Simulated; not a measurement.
# ZnO2: what the fields show

Input

```
crystal:
  lattice:
    - [4.9489470001, 0.0, 0.0]
    - [0.0, 4.9489470001, 0.0]
    - [0.0, 0.0, 4.9489470001]
  atoms:
    - { symbol: Zn, position: [0.5, 0.0, 0.5] }
    - { symbol: Zn, position: [0.0, 0.0, 0.0] }
    - { symbol: Zn, position: [0.5, 0.5, 0.0] }
    - { symbol: Zn, position: [0.0, 0.5, 0.5] }
    - { symbol: O, position: [0.5871498365, 0.9128501635, 0.0871498365] }
    - { symbol: O, position: [0.4128501635, 0.0871498365, 0.9128501635] }
    - { symbol: O, position: [0.5871498365, 0.5871498365, 0.5871498365] }
    - { symbol: O, position: [0.4128501635, 0.4128501635, 0.4128501635] }
    - { symbol: O, position: [0.9128501635, 0.0871498365, 0.5871498365] }
    - { symbol: O, position: [0.0871498365, 0.9128501635, 0.4128501635] }
    - { symbol: O, position: [0.0871498365, 0.5871498365, 0.9128501635] }
    - { symbol: O, position: [0.9128501635, 0.4128501635, 0.0871498365] }
basis:
  ecutwfc: 420
kpoints:
  mp_grid: { grid: [6, 6, 6] }
  band_path:
    path:
      - [[0.0, 0.0, 0.0], [0.0, 0.5, 0.0], [0.5, 0.5, 0.0], [0.0, 0.0, 0.0], [0.5, 0.5, 0.5], [0.0, 0.5, 0.0]]
      - [[0.5, 0.5, 0.5], [0.5, 0.5, 0.0], [0.5, 0.0, 0.0]]
    npoints: 10
hamiltonian:
  xc: pbe
scf:
  occupations: { method: gaussian, width: 0.02 }
  n_extra_bands: 30
output:
  forces: true
  stress: true
  eigenvalues: true
  populations: true
  dos: { projected: true, de: 0.02, nscf_kmesh: { grid: [9, 9, 9] } }
  bader: false
  write_density: true
  write_potential: true
  elf: true
  volumetric_format: npy
```

Launched as:

```sh
dft run input.yaml --threads 1 --pin off --max-ram 2560MiB --backend cpu --events-out ev --progress --plain --runs-dir out
```

Below, planes, directions and counts refer to the conventional cell (a = 4.95 Å, b = 4.95 Å, c = 4.95 Å, α = 90.00°, β = 90.00°, γ = 90.00°).

Space group Pa-3; a generated structure, not necessarily the stable one.

Method: DFT PBE, scalar-relativistic, plane waves, PAW.

Core electrons are frozen (PAW), and the valence fields are smoothed inside the atomic spheres.

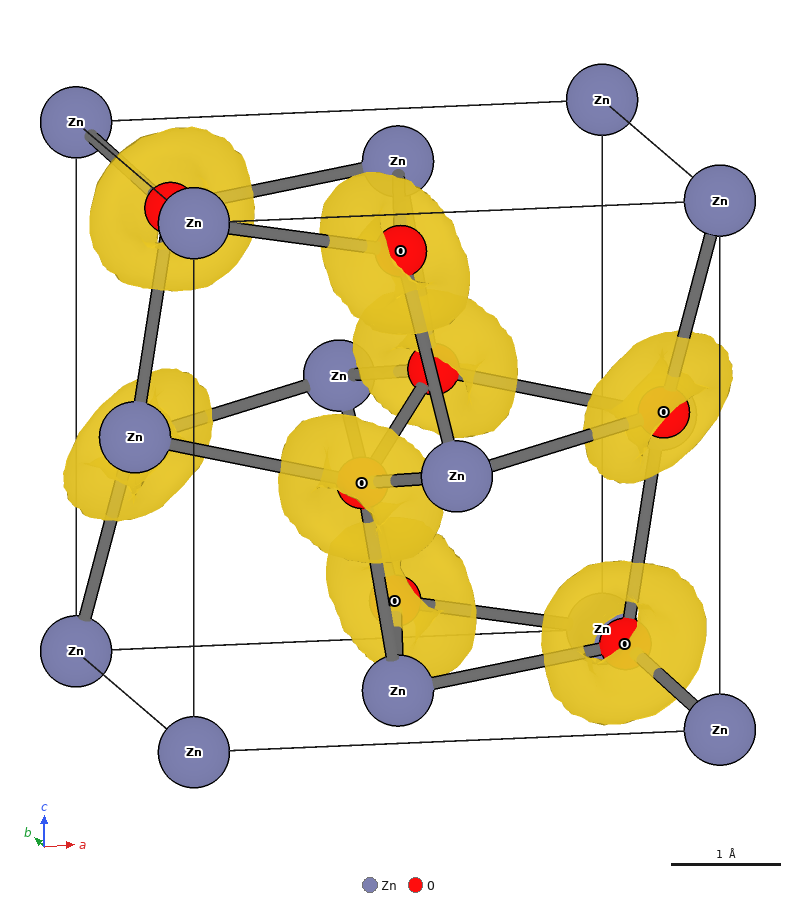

Figure 1. Isosurface of the electron localisation function at 0.8 (yellow), seen slightly off an axis. Core shells and regions of very low density are left out. Sticks mark near contacts.

### Identify the bonds, lone pairs and shells in this picture.

At this value the surface marks out eight regions wrapped around O (the valence shell of each), counted in one cell of 12 atoms. Any copies at cell faces, edges or corners count once.


O–O (1.49 Å): the ELF peaks at about 0.70 between the atoms. Zn–O (2.13 Å): the ELF peaks at about 0.90 in the valence shell of O, 0.6 Å from its nucleus, and is about 0.20 at the midpoint: no localised pair shows between them.

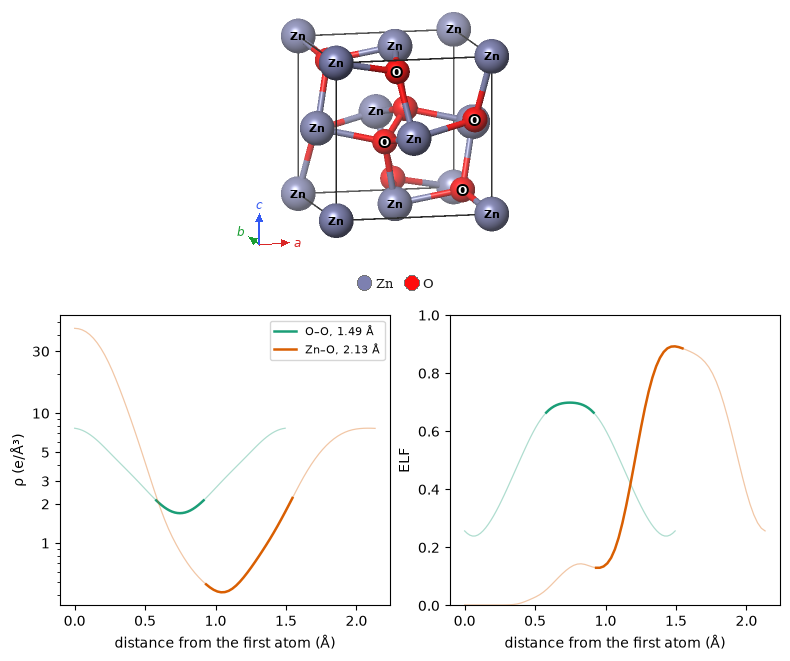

Figure 2. Valence electron density and electron localisation function along straight lines between neighbouring atoms. Thin, pale parts lie inside the atomic spheres. The structure is drawn too.

### Compare the contacts.

O–O (1.49 Å): the density is about 1.7 e/Å³ at the midpoint; the ELF peaks at about 0.70 between the atoms.
Zn–O (2.13 Å): the density is about 0.42 e/Å³ at the midpoint; the ELF peaks at about 0.90 in the valence shell of O, 0.6 Å from its nucleus, and is about 0.20 at the midpoint; no shared electron pair shows on this line.

### Metal or insulator at this level of theory?

It is gapped, with a Kohn–Sham gap of 2.2 eV on the k-point mesh, an upper bound to the gap of this method.

The PBE single point behind this (12 atoms in its input) took 55 s of wall time on one thread of Intel Xeon at 2.7 GHz, with a peak memory of 0.64 GiB. The host was shared with other jobs. The program was a development build.
